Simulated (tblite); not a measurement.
C5H11NO2Si: geometry relaxation (part 1 of 3)

C5H11NO2Si, computed with GFN2-xTB geometry optimisation, gas phase (tblite 0.8.0).

It belongs to a series of runs on one base structure; here: constitutional isomer.

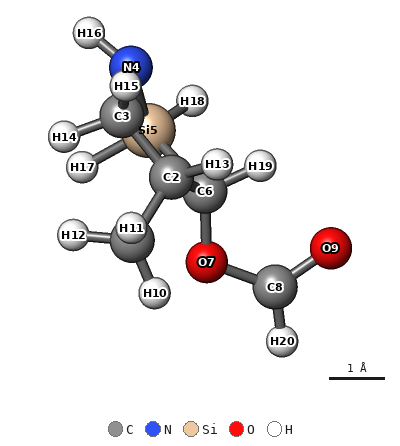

**Figure 1.** The structure as given in the input (ball-and-stick view, seen at a tilt; atoms are numbered from 1 in the order of the input).

Input file:
```
{"job": {"kind": "relax", "xc": "GFN2-xTB", "basis": "xTB"}, "charge": 0, "multiplicity": 1}
C     -1.516100    -1.082400    -0.623400
C     -0.721600    -0.334100     0.417000
C     -1.361300     0.963000     0.607300
N     -0.470300     2.013600     0.934100
Si     0.910600     1.602500    -0.123600
C      0.723600    -0.251300     0.167900
O      1.269800    -1.000500    -0.870400
C      2.384700    -1.795500    -0.530000
O      2.859800    -1.834600     0.631100
H     -1.003700    -1.903200    -1.100300
H     -2.457300    -1.413100    -0.079400
H     -1.918500    -0.319300    -1.347900
H     -0.873800    -0.938000     1.377900
H     -1.896900     1.254600    -0.351800
H     -2.168600     0.888500     1.374000
H     -0.803500     2.975100     0.799500
H      0.668600     1.957800    -1.530300
H      2.199700     2.065100     0.384700
H      1.298600    -0.420400     1.125800
H      2.871000    -2.417300    -1.265400
```

The first line tells a small driver script what to run in tblite; the rest is the geometry in Å.

Run on 1 CPU thread, shared host.

Launched with:
```bash
OMP_NUM_THREADS=1 python <driver script> task.json out
```

The program's output:
```
step      E/eV     max force
  0    -791.00064    4.090
  1    -791.69543    4.069
  2    -791.82531    2.811
  3    -791.93033    1.102
  4    -792.01218    0.918
  5    -792.07951    1.062
  6    -792.13406    0.843
  7    -792.16422    0.376
  8    -792.19386    0.649
  9    -792.22131    0.741
 10    -792.24905    0.536
 11    -792.27272    0.367
 12    -792.29313    0.412
 13    -792.31036    0.387
 14    -792.32420    0.258
 15    -792.33481    0.209
 16    -792.34290    0.254
 17    -792.35022    0.262
 18    -792.35687    0.181
 19    -792.36219    0.167
 20    -792.36648    0.143
 21    -792.37038    0.151
 22    -792.37458    0.164
 23    -792.37962    0.190
 24    -792.38512    0.182
 25    -792.39046    0.178
 26    -792.39556    0.152
 27    -792.40101    0.164
 28    -792.40739    0.171
 29    -792.41463    0.213
 30    -792.42105    0.179
 31    -792.42651    0.158
 32    -792.43139    0.161
 33    -792.43606    0.156
 34    -792.44080    0.175
 35    -792.44520    0.162
 36    -792.44837    0.160
 37    -792.45128    0.125
 38    -792.45433    0.120
 39    -792.45711    0.105
 40    -792.45913    0.100
 41    -792.46030    0.089
 42    -792.46106    0.073
 43    -792.46181    0.058
 44    -792.46251    0.072
 45    -792.46315    0.060
 46    -792.46379    0.071
 47    -792.46449    0.070
 48    -792.46519    0.062
 49    -792.46582    0.062
 50    -792.46645    0.066
 51    -792.46729    0.087
 52    -792.46839    0.092
 53    -792.46961    0.077
 54    -792.47077    0.071
 55    -792.47202    0.086
 56    -792.47363    0.113
 57    -792.47559    0.123
 58    -792.47711    0.091
 59    -792.47828    0.075
 60    -792.47915    0.072
 61    -792.48086    0.092
 62    -792.48272    0.130
 63    -792.48527    0.143
 64    -792.48799    0.127
 65    -792.49161    0.168
 66    -792.49123    0.383
 67    -792.49965    0.333
 68    -792.50552    0.181
 69    -792.51437    0.250
 70    -792.51895    0.173
 71    -792.52405    0.154
 72    -792.53098    0.192
 73    -792.53453    0.156
 74    -792.54008    0.166
 75    -792.54461    0.176
 76    -792.54947    0.183
 77    -792.55469    0.178
 78    -792.55974    0.199
 79    -792.56461    0.186
 80    -792.56847    0.178
 81    -792.57182    0.127
 82    -792.57399    0.108
 83    -792.57567    0.104
 84    -792.57697    0.153
 85    -792.57897    0.140
 86    -792.58138    0.143
 87    -792.58424    0.125
 88    -792.58693    0.141
 89    -792.58948    0.186
 90    -792.59144    0.123
 91    -792.59352    0.084
 92    -792.59489    0.080
 93    -792.59619    0.072
 94    -792.59748    0.082
 95    -792.59859    0.077
 96    -792.59949    0.073
 97    -792.60026    0.076
 98    -792.60097    0.096
 99    -792.60167    0.071
100    -792.60261    0.069
101    -792.60392    0.094
102    -792.60679    0.124
103    -792.61175    0.188
104    -792.61802    0.261
105    -792.62470    0.278
106    -792.60534    1.610
107    -792.63088    0.157
108    -792.63280    0.153
109    -792.63565    0.114
110    -792.63753    0.206
111    -792.63858    0.178
112    -792.63980    0.114
113    -792.64107    0.093
114    -792.64308    0.123
115    -792.64522    0.155
116    -792.64775    0.144
117    -792.65069    0.137
118    -792.65361    0.151
119    -792.65551    0.283
120    -792.65322    0.823
121    -792.66012    0.109
122    -792.66219    0.094
123    -792.66610    0.937
124    -792.67315    0.152
125    -792.67753    0.130
126    -792.68267    0.985
127    -792.69096    0.124
128    -792.69529    0.129
129    -792.69460    0.808
130    -792.70529    0.161
131    -792.70946    0.138
132    -792.71945    0.734
133    -792.73197    0.303
134    -792.73797    0.265
135    -792.74537    0.311
136    -792.75372    0.263
137    -792.75680    0.140
138    -792.76419    0.134
139    -792.76752    0.139
140    -792.77056    0.096
141    -792.77261    0.088
142    -792.77449    0.104
143    -792.77600    0.111
144    -792.77736    0.069
145    -792.77829    0.073
146    -792.77899    0.062
147    -792.77959    0.048
148    -792.78017    0.041
149    -792.78072    0.058
150    -792.78144    0.069
151    -792.78223    0.066
152    -792.78294    0.060
153    -792.78347    0.049
154    -792.78384    0.052
155    -792.78406    0.035
156    -792.78418    0.044
157    -792.78426    0.030
158    -792.78435    0.028
159    -792.78447    0.029
160    -792.78459    0.031
161    -792.78471    0.023
162    -792.78481    0.023
163    -792.78492    0.026
164    -792.78503    0.022
165    -792.78514    0.026
166    -792.78523    0.029
167    -792.78530    0.026
168    -792.78536    0.023
169    -792.78539    0.017
170    -792.78540    0.014
171    -792.78542    0.012
172    -792.78543    0.010
173    -792.78545    0.010
```

Trajectory as extended XYZ (Å, eV, eV/Å), 24 of the 174 frames kept, from step=0 to step=173:
```
20
Properties=species:S:1:pos:R:3:forces:R:3 step=0 energy=-791.00064
C    -1.5161   -1.0824   -0.6234   -2.3000   0.5150  -0.0790
C    -0.7216   -0.3341    0.4170   -0.9590  -3.4160   1.6540
C    -1.3613    0.9630    0.6073   -3.2820   2.0070  -0.2030
N    -0.4703    2.0136    0.9341    2.7130   0.7730  -0.8130
Si    0.9106    1.6025   -0.1236    0.0870   1.3510   0.4730
C     0.7236   -0.2513    0.1679    2.0510   1.4720   1.0240
O     1.2698   -1.0005   -0.8704    2.6780  -2.6830  -0.0060
C     2.3847   -1.7955   -0.5300   -0.5550   1.3530   3.8200
O     2.8598   -1.8346    0.6311   -1.5300   0.3320  -3.3190
H    -1.0037   -1.9032   -1.1003   -0.0670  -0.0220  -0.0070
H    -2.4573   -1.4131   -0.0794    1.0030  -0.1630  -0.8870
H    -1.9185   -0.3193   -1.3479    0.7030  -1.1170   0.0410
H    -0.8738   -0.9380    1.3779    0.3030   0.5450  -0.7800
H    -1.8969    1.2546   -0.3518    0.1200  -0.2690   0.6760
H    -2.1686    0.8885    1.3740    0.3190   0.1200  -0.2330
H    -0.8035    2.9751    0.7995   -0.2000  -0.7940   0.3170
H     0.6686    1.9578   -1.5303    0.1100  -0.0600   0.0200
H     2.1997    2.0651    0.3847   -0.2020   0.1490  -0.0170
H     1.2986   -0.4204    1.1258   -0.4390  -0.3570  -0.8190
H     2.8710   -2.4173   -1.2654   -0.5510   0.2650  -0.8610
20
Properties=species:S:1:pos:R:3:forces:R:3 step=8 energy=-792.19386
C    -1.5758   -1.1134   -0.6255    0.1400  -0.2260  -0.1820
C    -0.7660   -0.3869    0.4493   -0.1570   0.0990  -0.2080
C    -1.4145    1.0050    0.6230    0.1380  -0.0030  -0.0140
N    -0.3812    2.0084    0.8441   -0.0080  -0.0030  -0.0140
Si    0.9846    1.6677   -0.1566   -0.0540   0.0240   0.0150
C     0.7497   -0.1997    0.1765   -0.1730  -0.0020   0.0850
O     1.3164   -1.0713   -0.8120   -0.1850   0.0950  -0.0220
C     2.3627   -1.7758   -0.4408    0.1240  -0.0360   0.0910
O     2.8787   -1.8264    0.6459   -0.2260   0.0080  -0.6080
H    -1.0308   -1.9290   -1.0892    0.1570  -0.1510   0.1640
H    -2.4875   -1.5193   -0.1832    0.0820   0.1080  -0.1070
H    -1.8463   -0.4329   -1.4323    0.0040  -0.0410   0.0400
H    -0.8467   -0.9441    1.3828   -0.1020  -0.0490   0.0640
H    -1.9542    1.2591   -0.2948   -0.1620  -0.0390  -0.0460
H    -2.1535    0.9986    1.4277    0.1730   0.0660   0.1840
H    -0.7990    2.9259    0.8939    0.1710   0.0370   0.1220
H     0.7229    1.9646   -1.5782    0.2730  -0.0240   0.0540
H     2.2365    2.1652    0.4145   -0.2290   0.0630  -0.1020
H     1.2836   -0.4625    1.0915   -0.0370   0.1440   0.2570
H     2.7153   -2.3225   -1.3395    0.0690  -0.0710   0.2260
20
Properties=species:S:1:pos:R:3:forces:R:3 step=15 energy=-792.33481
C    -1.5369   -1.1633   -0.6553   -0.0100   0.0450  -0.0040
C    -0.8030   -0.3825    0.4442   -0.0520  -0.0090  -0.0320
C    -1.4324    1.0212    0.6328   -0.0110  -0.0370   0.0460
N    -0.3758    2.0057    0.7852   -0.0610   0.0500  -0.0100
Si    0.9927    1.6718   -0.1805    0.0020  -0.1570   0.0510
C     0.7185   -0.1843    0.2070   -0.1010  -0.1110  -0.0100
O     1.2543   -1.0625   -0.7944   -0.0110   0.0060  -0.0270
C     2.3165   -1.7674   -0.4751   -0.0340   0.0760   0.0130
O     2.8672   -1.8010    0.5893    0.0690  -0.0630  -0.1020
H    -0.9567   -2.0132   -1.0130    0.0490   0.1220   0.1030
H    -2.4829   -1.5496   -0.2737    0.0680   0.0760   0.0640
H    -1.7735   -0.5255   -1.5055    0.1870  -0.0080  -0.0290
H    -0.9146   -0.9533    1.3737   -0.0110   0.0710  -0.0530
H    -2.0542    1.2530   -0.2458   -0.0300   0.0000   0.1490
H    -2.0611    1.0674    1.5258   -0.0840  -0.1380  -0.0380
H    -0.7157    2.9257    1.0039   -0.0630   0.0820  -0.0170
H     0.8933    1.9519   -1.6098    0.0480  -0.0400  -0.1990
H     2.1801    2.2638    0.4030    0.0730   0.0390   0.0950
H     1.2246   -0.4144    1.1531    0.0550  -0.0300  -0.1280
H     2.6543   -2.3330   -1.3676   -0.0820   0.0260   0.1280
20
Properties=species:S:1:pos:R:3:forces:R:3 step=23 energy=-792.37962
C    -1.5058   -1.1530   -0.6616    0.0190   0.0350   0.0480
C    -0.8131   -0.3648    0.4499    0.0290  -0.0540  -0.0010
C    -1.4542    1.0273    0.6559   -0.0170  -0.0800  -0.0040
N    -0.3991    2.0200    0.7520   -0.0780  -0.0220  -0.0120
Si    0.9854    1.6717   -0.1911   -0.0390  -0.1370   0.1260
C     0.7044   -0.1782    0.2061    0.0020  -0.1330   0.0440
O     1.2192   -1.0655   -0.7979    0.0820   0.0140  -0.0360
C     2.2903   -1.7615   -0.4917    0.0090  -0.0110  -0.0540
O     2.8848   -1.7845    0.5491   -0.0450   0.0590  -0.0160
H    -0.8982   -2.0155   -0.9324   -0.1350   0.0280  -0.0020
H    -2.4737   -1.5042   -0.3024    0.0450   0.0500  -0.1170
H    -1.6575   -0.5419   -1.5507    0.0760  -0.0450   0.0530
H    -0.9393   -0.9408    1.3734    0.0630   0.0260  -0.0180
H    -2.1297    1.2558   -0.1811    0.0200  -0.0310   0.0200
H    -2.0581    1.0268    1.5691    0.0720   0.0950   0.0170
H    -0.7223    2.9376    1.0010   -0.0860   0.1070  -0.0510
H     0.9854    1.8897   -1.6389   -0.0300   0.0030  -0.1050
H     2.1463    2.2782    0.4342    0.0600   0.0380   0.0730
H     1.2334   -0.4354    1.1282    0.0090   0.0770   0.0700
H     2.5966   -2.3512   -1.3742   -0.0570  -0.0220  -0.0330
20
Properties=species:S:1:pos:R:3:forces:R:3 step=30 energy=-792.42105
C    -1.4636   -1.1338   -0.6649    0.0080   0.0430   0.0450
C    -0.8028   -0.3679    0.4789    0.0640  -0.0130   0.0710
C    -1.4669    1.0174    0.6883   -0.0290  -0.0620  -0.0080
N    -0.4476    2.0512    0.6912   -0.0550  -0.0720  -0.0230
Si    0.9801    1.6574   -0.1677   -0.0510   0.0770   0.0330
C     0.7132   -0.1869    0.2342    0.0210   0.1570   0.0310
O     1.2008   -1.0451   -0.8129   -0.0250   0.0090   0.1660
C     2.2691   -1.7553   -0.5400   -0.1170  -0.0170  -0.0080
O     2.9030   -1.7460    0.4761    0.1440  -0.0510   0.0420
H    -0.9219   -2.0549   -0.8588   -0.0300  -0.0510  -0.0040
H    -2.4905   -1.3912   -0.4143   -0.0180   0.0850   0.0110
H    -1.4552   -0.5376   -1.5756    0.0060  -0.0170   0.0360
H    -0.9065   -0.9423    1.4055   -0.1470  -0.0620  -0.0810
H    -2.2065    1.2036   -0.1059    0.0750  -0.0650   0.0340
H    -2.0085    1.0440    1.6419    0.0730  -0.0190  -0.0270
H    -0.8140    2.9688    0.8919    0.0830  -0.0420  -0.1220
H     1.0410    1.7931   -1.6295    0.0010   0.0750  -0.0080
H     2.1032    2.2789    0.5153    0.0470   0.0410  -0.0080
H     1.2654   -0.4421    1.1475   -0.0910  -0.0500  -0.1200
H     2.5031   -2.4005   -1.4043    0.0400   0.0350  -0.0620
20
Properties=species:S:1:pos:R:3:forces:R:3 step=38 energy=-792.45433
C    -1.4357   -1.1145   -0.6654   -0.0020   0.0530   0.0470
C    -0.7944   -0.3806    0.5083    0.0480   0.0050   0.0450
C    -1.4710    0.9949    0.7184    0.0100  -0.0300  -0.0050
N    -0.4863    2.0570    0.6287    0.0040  -0.0140  -0.0340
Si    0.9843    1.6652   -0.1487   -0.0140  -0.0790   0.0250
C     0.7190   -0.1820    0.2737    0.0140   0.0440   0.0510
O     1.1830   -1.0391   -0.7834   -0.0080  -0.0020   0.0930
C     2.2572   -1.7548   -0.5629   -0.0520   0.0180  -0.0650
O     2.9561   -1.7487    0.4093    0.0570  -0.0170   0.0790
H    -0.9861   -2.0936   -0.7996   -0.0070  -0.0360  -0.0050
H    -2.4982   -1.2452   -0.4869   -0.0930  -0.0070   0.0130
H    -1.2946   -0.5422   -1.5754   -0.0030   0.0170  -0.1190
H    -0.9404   -0.9893    1.4071    0.0260   0.0330  -0.0150
H    -2.2503    1.1212   -0.0461   -0.0090   0.0630   0.0920
H    -1.9489    1.0416    1.7038   -0.0090  -0.0100  -0.0410
H    -0.8718    2.9820    0.7316   -0.0080  -0.0610  -0.0360
H     1.0789    1.7833   -1.6116    0.0370   0.0600   0.0230
H     2.0872    2.3053    0.5634   -0.0420  -0.0150  -0.0650
H     1.2749   -0.4532    1.1765   -0.0270  -0.0080  -0.0270
H     2.4319   -2.3964   -1.4439    0.0770  -0.0130  -0.0570
```

Time and hardware: the GFN2-xTB geometry optimisation behind this (20 atoms in its input) took 1.3 s (wall time) on one thread of Arm Neoverse V2, with a peak memory of 0.18 GiB. The machine was shared with other jobs.
